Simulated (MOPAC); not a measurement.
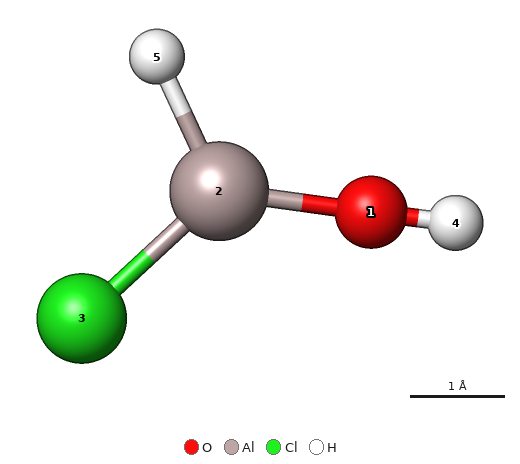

Fig. 1: The structure as given in the input (ball-and-stick view, seen on its broad side; atoms are numbered from 1 in the order of the input). Sticks mark near contacts. Bond lengths as drawn: Al–Cl 2.01 Å, Al–H 1.59 Å, Al–O 1.65 Å and H–O 0.91 Å.

# Frequency calculation of AlH2ClO

The run: frequency calculation of AlH2ClO, SMILES [OH][AlH][Cl]. Method and program: PM7-HH, closed shell, dispersion built in (MOPAC 23.2.5).

The geometry was optimised with PM7-HH.

### The input (alclh2o.mop)
```
PM7-HH THERMO(298,398,100) FORCE AUX(PRECISION=9) THREADS=1
AlClH2O frequencies

O     -1.146377 +1     0.275141 +1    -0.521051 +1
Al     0.352593 +1     0.040375 +1     0.118907 +1
Cl     1.228633 +1    -1.663057 +1     0.715991 +1
H     -1.973974 +1     0.415356 +1    -0.875895 +1
H      1.379309 +1     1.227280 +1     0.365275 +1
```

Run on 1 thread of Arm Neoverse N1, 16 GiB of memory available, shared host.

Launch command:
```bash
mopac alclh2o.mop
```

### Log
```
MOPAC v23.2.5
PM7-HH CALCULATION RESULTS

 *  PM7        - The PM7 Hamiltonian to be used
 *  FORCE      - FORCE CALCULATION SPECIFIED
 *  THREADS=1  - MULTI-THREADING NOT USED
 *  AUX        - OUTPUT AUXILIARY INFORMATION
 *  THERMO     - THERMODYNAMIC QUANTITIES TO BE CALCULATED
PM7-HH THERMO(298,398,100) FORCE AUX(PRECISION=9) THREADS=1
 AlClH2O frequencies

   ATOM   CHEMICAL          X               Y               Z
  NUMBER   SYMBOL      (ANGSTROMS)     (ANGSTROMS)     (ANGSTROMS)

     1       O         -1.14637700  *   0.27514100  *  -0.52105100  *
     2      Al          0.35259300  *   0.04037500  *   0.11890700  *
     3      Cl          1.22863300  *  -1.66305700  *   0.71599100  *
     4       H         -1.97397400  *   0.41535600  *  -0.87589500  *
     5       H          1.37930900  *   1.22728000  *   0.36527500  *

          CARTESIAN COORDINATES

    NO.       ATOM           X           Y           Z

     1         O         -1.1464      0.2751     -0.5211
     2        Al          0.3526      0.0404      0.1189
     3        Cl          1.2286     -1.6631      0.7160
     4         H         -1.9740      0.4154     -0.8759
     5         H          1.3793      1.2273      0.3653

           Empirical Formula: H2 O Al Cl  =     5 atoms

      MOLECULAR POINT GROUP   :   Cs

      RHF CALCULATION, NO. OF DOUBLY OCCUPIED LEVELS = 9

          HEAT OF FORMATION =    -123.319365 KCALS/MOLE

          CARTESIAN COORDINATE DERIVATIVES

   NUMBER  ATOM         X            Y            Z

     1       O      0.001891    -0.002030    -0.000106
     2      Al     -0.001527    -0.000880    -0.000363
     3      Cl      0.000522     0.000818     0.000132
     4       H      0.000052     0.001241     0.000185
     5       H     -0.000938     0.000851     0.000152

 DIPOLE           X         Y         Z       TOTAL
 POINT-CHG.    -1.846     0.419    -0.000     1.893
 HYBRID        -1.457     0.189    -0.000     1.469
 SUM           -3.303     0.608    -0.000     3.359

          GRADIENT NORM =   0.00389

          MOLECULAR WEIGHT =   80.45

          ROTATIONAL CONSTANTS IN CM(-1)

          A =    1.15433944   B =    0.11934285   C =    0.10816053

           PRINCIPAL MOMENTS OF INERTIA IN UNITS OF 10**(-40)*GRAM-CM**2

          A =       24.2500   B =      234.5574   C =      258.8074

          ORIENTATION OF MOLECULE IN FORCE CALCULATION

    NO.       ATOM         X         Y         Z

     1          O      -1.8587   -0.6668   -0.0000
     2         Al      -0.2120   -0.6668   -0.0000
     3         Cl       1.0604    0.8846   -0.0000
     4          H      -2.7699   -0.6773    0.0000
     5          H       0.6492   -2.0017    0.0000

    FIRST DERIVATIVES WILL BE USED IN THE CALCULATION OF SECOND DERIVATIVES

          ESTIMATED TIME TO COMPLETE CALCULATION =        0.23 SECONDS

    FOR POINT-GROUP Cs   THERE ARE   2 UNIQUE SYMMETRY FUNCTIONS.

 STEP:   1 TIME =     0.01 SECS, INTEGRAL =      0.01 TIME LEFT: 172799.98
 STEP:   2 TIME =     0.01 SECS, INTEGRAL =      0.02 TIME LEFT: 172799.98
 STEP:   3 TIME =     0.01 SECS, INTEGRAL =      0.02 TIME LEFT: 172799.97
 STEP:   4 TIME =     0.01 SECS, INTEGRAL =      0.03 TIME LEFT: 172799.96
 STEP:   5 TIME =     0.01 SECS, INTEGRAL =      0.04 TIME LEFT: 172799.95
 STEP:   6 TIME =     0.01 SECS, INTEGRAL =      0.05 TIME LEFT: 172799.95
 STEP:   7 TIME =     0.01 SECS, INTEGRAL =      0.05 TIME LEFT: 172799.94
 STEP:   8 TIME =     0.01 SECS, INTEGRAL =      0.06 TIME LEFT: 172799.93
 STEP:   9 TIME =     0.01 SECS, INTEGRAL =      0.07 TIME LEFT: 172799.92
 STEP:  10 TIME =     0.00 SECS, INTEGRAL =      0.07 TIME LEFT: 172799.92
 STEP:  11 TIME =     0.01 SECS, INTEGRAL =      0.08 TIME LEFT: 172799.91
 STEP:  12 TIME =     0.01 SECS, INTEGRAL =      0.09 TIME LEFT: 172799.91
 STEP:  13 TIME =     0.01 SECS, INTEGRAL =      0.09 TIME LEFT: 172799.90
 STEP:  14 TIME =     0.01 SECS, INTEGRAL =      0.10 TIME LEFT: 172799.89
 STEP:  15 TIME =     0.01 SECS, INTEGRAL =      0.11 TIME LEFT: 172799.88

(To convert to Hartree/Bohr^2, multiply by (10^(-21) x N x a0^2)/(4.184 x 627.51) =  0.0642)

           FORCE MATRIX IN MILLIDYNES/ANGSTROM

                  O  1      Al  2      Cl  3       H  4       H  5
 ------------------------------------------------------------------
     O    1  10.884832
    Al    2   6.532197  10.495246
    Cl    3   0.702799   3.442378   4.079019
     H    4   3.733767   0.686369   0.056612   4.281672
     H    5   0.244328   3.474184   0.238615   0.039233   3.639353

          HEAT OF FORMATION =    -123.319365 KCALS/MOLE

          ZERO POINT ENERGY      13.408 KCAL/MOL

           NORMAL COORDINATE ANALYSIS (Total motion = 1 Angstrom)

   Root No.       1         2         3         4         5         6         7         8

                 1 A'      1 A"      2 A'      3 A'      4 A'      2 A"      5 A'      6 A'

                 161.1     393.9     446.3     625.2     681.7     695.5    1105.9    2517.5

           1    0.0762   -0.0000   -0.0139   -0.0571    0.0249    0.0000    0.3241   -0.0022
           2    0.1644    0.0000   -0.0070   -0.0478   -0.0791   -0.0000   -0.0001    0.0001
           3   -0.0000    0.0280   -0.0000    0.0000    0.0000   -0.0837    0.0000    0.0000
           4    0.0744    0.0000   -0.0284   -0.0424    0.0190   -0.0000   -0.2046    0.0193
           5   -0.1194   -0.0000   -0.0210   -0.0915    0.0643    0.0000   -0.0101   -0.0289
           6    0.0000   -0.0710   -0.0000   -0.0000   -0.0000    0.0288   -0.0000   -0.0000
           7   -0.0935   -0.0000    0.0122    0.0673   -0.0218    0.0000    0.0052    0.0000
           8    0.0088    0.0000    0.0016    0.0872   -0.0302   -0.0000    0.0079   -0.0007
           9   -0.0000    0.0163    0.0000   -0.0000    0.0000   -0.0027    0.0000    0.0000
          10    0.0735   -0.0000   -0.0213   -0.0622    0.0254   -0.0000    0.3023    0.0181
          11    0.4266    0.0000    0.2600    0.3639    0.6450    0.0000   -0.0389   -0.0036
          12   -0.0000    0.2219   -0.0000   -0.0000   -0.0000    0.7685   -0.0000    0.0000
          13    0.0150   -0.0000    0.5739   -0.2641   -0.1604    0.0000   -0.1531   -0.4996
          14   -0.1505    0.0000    0.3572   -0.2227   -0.0474   -0.0000    0.0340    0.8009
          15   -0.0000    0.6629   -0.0000   -0.0000   -0.0000   -0.1164    0.0000   -0.0000

   Root No.       9

                 7 A'

                2751.9

           1   -0.0561
           2    0.0001
           3   -0.0000
           4   -0.0023
           5   -0.0004
           6    0.0000
           7    0.0004
           8    0.0005
           9    0.0000
          10    0.9214
          11    0.0049
          12    0.0000
          13    0.0147
          14   -0.0129
          15    0.0000

           MASS-WEIGHTED COORDINATE ANALYSIS (NORMAL COORDINATES)

   Root No.       1         2         3         4         5         6         7         8

                 1 A'      1 A"      2 A'      3 A'      4 A'      2 A"      5 A'      6 A'

                 161.1     393.9     446.3     625.2     681.7     695.5    1105.9    2517.5

           1    0.2420   -0.0000   -0.0735   -0.2227    0.1165    0.0000    0.7569   -0.0091
           2    0.5225    0.0000   -0.0373   -0.1864   -0.3706   -0.0000   -0.0002    0.0003
           3   -0.0000    0.1387   -0.0000    0.0000    0.0000   -0.3881    0.0000    0.0000
           4    0.3071    0.0000   -0.1949   -0.2151    0.1154   -0.0000   -0.6203    0.1038
           5   -0.4928   -0.0000   -0.1439   -0.4636    0.3914    0.0000   -0.0307   -0.1558
           6    0.0000   -0.4573   -0.0000   -0.0000   -0.0000    0.1735   -0.0000   -0.0000
           7   -0.4424   -0.0000    0.0957    0.3911   -0.1522    0.0000    0.0180    0.0000
           8    0.0417    0.0000    0.0125    0.5063   -0.2110   -0.0000    0.0274   -0.0041
           9   -0.0000    0.1200    0.0000   -0.0000    0.0000   -0.0186    0.0000    0.0000
          10    0.0586   -0.0000   -0.0283   -0.0609    0.0299   -0.0000    0.1772    0.0188
          11    0.3403    0.0000    0.3452    0.3564    0.7585    0.0000   -0.0228   -0.0038
          12   -0.0000    0.2763   -0.0000   -0.0000   -0.0000    0.8948   -0.0000    0.0000
          13    0.0120   -0.0000    0.7619   -0.2587   -0.1887    0.0000   -0.0897   -0.5198
          14   -0.1200    0.0000    0.4741   -0.2181   -0.0557   -0.0000    0.0199    0.8332
          15   -0.0000    0.8252   -0.0000   -0.0000   -0.0000   -0.1355    0.0000   -0.0000

   Root No.       9

                 7 A'

                2751.9

           1   -0.2355
           2    0.0005
           3   -0.0000
           4   -0.0124
           5   -0.0020
           6    0.0000
           7    0.0026
           8    0.0028
           9    0.0000
          10    0.9716
          11    0.0052
          12    0.0000
          13    0.0155
          14   -0.0136
          15    0.0000

          DESCRIPTION OF VIBRATIONS

 VIBRATION          1    1A'         ATOM PAIR     ENERGY CONTRIBUTION    RADIAL
 FREQUENCY           161.10         O 1 -- Al2         +39.1% (247.7%)      0.4%
 TRANSITION DIPOLE   0.4654         Al2 -- Cl3         +31.3% (221.7%)      0.5%
 TRAVEL (Ang.)       0.2593         Al2 -- H 5         +16.5% (160.8%)     99.1%
 REDUCED MASS        6.2232         O 1 -- H 4         +13.1% (143.4%)     51.5%
 EFFECTIVE MASS     98.9244
 FORCE CONSTANT      0.0952

 VIBRATION          2    1A"         ATOM PAIR     ENERGY CONTRIBUTION    RADIAL
 FREQUENCY           393.90         Al2 -- H 5         +74.9% ( 95.2%)      0.0%
 TRANSITION DIPOLE   1.5336         O 1 -- H 4         +10.4% ( 35.5%)      0.0%
 TRAVEL (Ang.)       0.3205         O 1 -- Al2          +8.8% ( 32.7%)      0.0%
 REDUCED MASS        1.6661         Al2 -- Cl3          +5.8% ( 26.5%)      0.0%
 EFFECTIVE MASS      4.8178
 FORCE CONSTANT      0.1523

 VIBRATION          3    2A'         ATOM PAIR     ENERGY CONTRIBUTION    RADIAL
 FREQUENCY           446.30         Al2 -- H 5         +65.4% ( 99.7%)      0.0%
 TRANSITION DIPOLE   1.6446         O 1 -- H 4         +16.9% ( 50.7%)      1.7%
 TRAVEL (Ang.)       0.4444         Al2 -- Cl3         +11.3% ( 41.5%)     85.5%
 REDUCED MASS        0.7649         O 1 -- Al2          +6.4% ( 31.1%)     56.5%
 EFFECTIVE MASS      4.1923
 FORCE CONSTANT      0.0898

 VIBRATION          4    3A'         ATOM PAIR     ENERGY CONTRIBUTION    RADIAL
 FREQUENCY           625.16         Al2 -- Cl3         +47.8% ( 86.8%)     98.4%
 TRANSITION DIPOLE   0.2782         O 1 -- H 4         +18.0% ( 53.2%)      8.8%
 TRAVEL (Ang.)       0.1167         Al2 -- H 5         +17.4% ( 52.4%)     85.0%
 REDUCED MASS        7.9239         O 1 -- Al2         +16.8% ( 51.5%)      0.1%
 EFFECTIVE MASS     23.8310
 FORCE CONSTANT      1.8246

 VIBRATION          5    4A'         ATOM PAIR     ENERGY CONTRIBUTION    RADIAL
 FREQUENCY           681.70         O 1 -- H 4         +56.3% ( 81.1%)      0.4%
 TRANSITION DIPOLE   2.1755         Al2 -- Cl3         +19.7% ( 48.0%)     93.0%
 TRAVEL (Ang.)       0.2478         O 1 -- Al2         +15.4% ( 42.4%)      0.0%
 REDUCED MASS        1.6108         Al2 -- H 5          +8.6% ( 31.7%)     15.2%
 EFFECTIVE MASS      9.1136
 FORCE CONSTANT      0.4410

 VIBRATION          6    2A"         ATOM PAIR     ENERGY CONTRIBUTION    RADIAL
 FREQUENCY           695.50         O 1 -- H 4         +94.3% ( 95.7%)      0.0%
 TRANSITION DIPOLE   1.5887         O 1 -- Al2          +3.9% ( 19.6%)      0.0%
 TRAVEL (Ang.)       0.3063         Al2 -- H 5          +1.4% ( 11.9%)      0.0%
 REDUCED MASS        1.0337         Al2 -- Cl3          +0.3% (  5.5%)      0.0%
 EFFECTIVE MASS      2.5857
 FORCE CONSTANT      0.2946

 VIBRATION          7    5A'         ATOM PAIR     ENERGY CONTRIBUTION    RADIAL
 FREQUENCY          1105.91         O 1 -- Al2         +60.5% (106.0%)    100.0%
 TRANSITION DIPOLE   4.0517         O 1 -- H 4         +20.5% ( 61.7%)     99.9%
 TRAVEL (Ang.)       0.0811         Al2 -- Cl3          +9.9% ( 42.9%)     49.2%
 REDUCED MASS        9.2659         Al2 -- H 5          +9.0% ( 41.0%)     21.2%
 EFFECTIVE MASS     20.8318
 FORCE CONSTANT      6.6769

 VIBRATION          8    6A'         ATOM PAIR     ENERGY CONTRIBUTION    RADIAL
 FREQUENCY          2517.48         Al2 -- H 5         +99.5% (100.0%)    100.0%
 TRANSITION DIPOLE   0.6435         O 1 -- Al2          +0.2% (  5.0%)     34.4%
 TRAVEL (Ang.)       0.1661         Al2 -- Cl3          +0.2% (  4.8%)      7.8%
 REDUCED MASS        0.9707
 EFFECTIVE MASS      1.3459
 FORCE CONSTANT      3.6248

 VIBRATION          9    7A'         ATOM PAIR     ENERGY CONTRIBUTION    RADIAL
 FREQUENCY          2751.89         O 1 -- H 4         +99.2% (100.0%)    100.0%
 TRANSITION DIPOLE   1.9629         O 1 -- Al2          +0.8% (  9.0%)    100.0%
 TRAVEL (Ang.)       0.1608
 REDUCED MASS        0.9473
 EFFECTIVE MASS      1.4138
 FORCE CONSTANT      4.2266

      SYMMETRY NUMBER FOR POINT-GROUP Cs  =  1

          SYSTEM IS A GROUND STATE

 AlClH2O frequencies

          MOLECULE IS NOT LINEAR

          THERE ARE  9 GENUINE VIBRATIONS IN THIS SYSTEM
          THIS THERMODYNAMICS CALCULATION IS LIMITED TO
          MOLECULES WHICH HAVE NO INTERNAL ROTATIONS

                    CALCULATED THERMODYNAMIC PROPERTIES
                                          *
   TEMP. (K)   PARTITION FUNCTION   H.O.F.    ENTHALPY  HEAT CAPACITY ENTROPY
                                   KCAL/MOL   CAL/MOLE    CAL/K/MOL  CAL/K/MOL

 298.00  VIB.     0.2796D+01                  1010.6097     7.6974     5.4347
         ROT.     0.4328D+05                   888.2803     2.9808    24.1952
         INT.     0.1210D+06                  1898.8900    10.6782    29.6299
         TRA.     0.6976D+27                  1480.4672     4.9680    39.0673
         TOT.                     -123.319    3379.3571    15.6462    68.6972

 298.00  VIB.     0.2796D+01                  1010.6097     7.6974     5.4347
         ROT.     0.4328D+05                   888.2803     2.9808    24.1952
         INT.     0.1210D+06                  1898.8900    10.6782    29.6299
         TRA.     0.6976D+27                  1480.4672     4.9680    39.0673
         TOT.                     -123.319    3379.3571    15.6462    68.6972

 398.00  VIB.     0.5040D+01                  1882.2602     9.6047     7.9436
         ROT.     0.6681D+05                  1186.3609     2.9808    25.0577
         INT.     0.3367D+06                  3068.6211    12.5855    33.0013
         TRA.     0.1077D+28                  1977.2682     4.9680    40.5049
         TOT.                     -121.653    5045.8894    17.5535    73.5062

   *: NOTE: HEATS OF FORMATION ARE RELATIVE TO THE
            ELEMENTS IN THEIR STANDARD STATE AT 298K
              (=  Standard Enthalpy of Formation).

            Hvib:  Zero-point energy is not included.
                   frequencies of less than zero cm-1 are not included.
            Hrot = (3/2)RT
            Htra = (3/2)RT + pV = (5/2)RT

            Heat capacity is Cp, not Cv

           FORCE CONSTANT IN CARTESIAN COORDINATES (Millidynes/A)

    ATOM   CHEMICAL       X               Y               Z
   NUMBER   SYMBOL  FORCE CONSTANT  FORCE CONSTANT  FORCE CONSTANT

      1       O       10.830093        0.799245        0.713765
      2      Al        9.133952        5.100131        0.744590
      3      Cl        1.630533        2.546050        0.050495
      4       H        4.270274        0.204647        0.237046
      5       H        1.117895        2.652801        0.068245

 *                    *
 * JOB ENDED NORMALLY *
 *                    *

 TOTAL JOB TIME:             0.16 SECONDS

 == MOPAC DONE ==
```

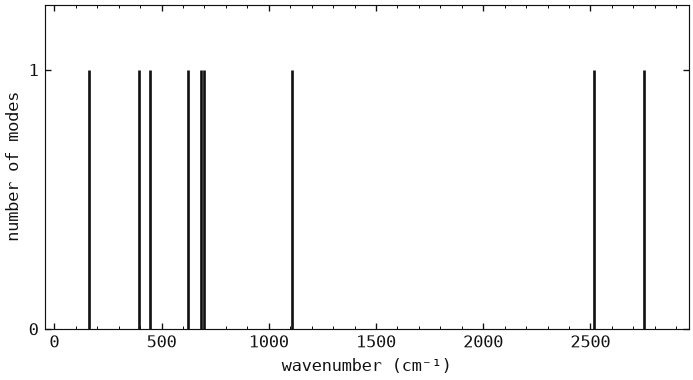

Fig. 2: Harmonic vibrational wavenumbers from the force constants; neighbouring modes closer than 12 cm⁻¹ are counted in one stick. 9 modes from 161 to 2752 cm⁻¹, none imaginary.

### Results in brief

- outcome: converged
- heat of formation: −123.32 kcal/mol
- basis functions: 24
- zero-point energy: 0.021367 hartree
- wavenumbers, lowest and highest: 161 and 2752 cm⁻¹
- peak memory: 0.087 GiB

### Remarks

MOPAC's energies along a path are heats of formation.
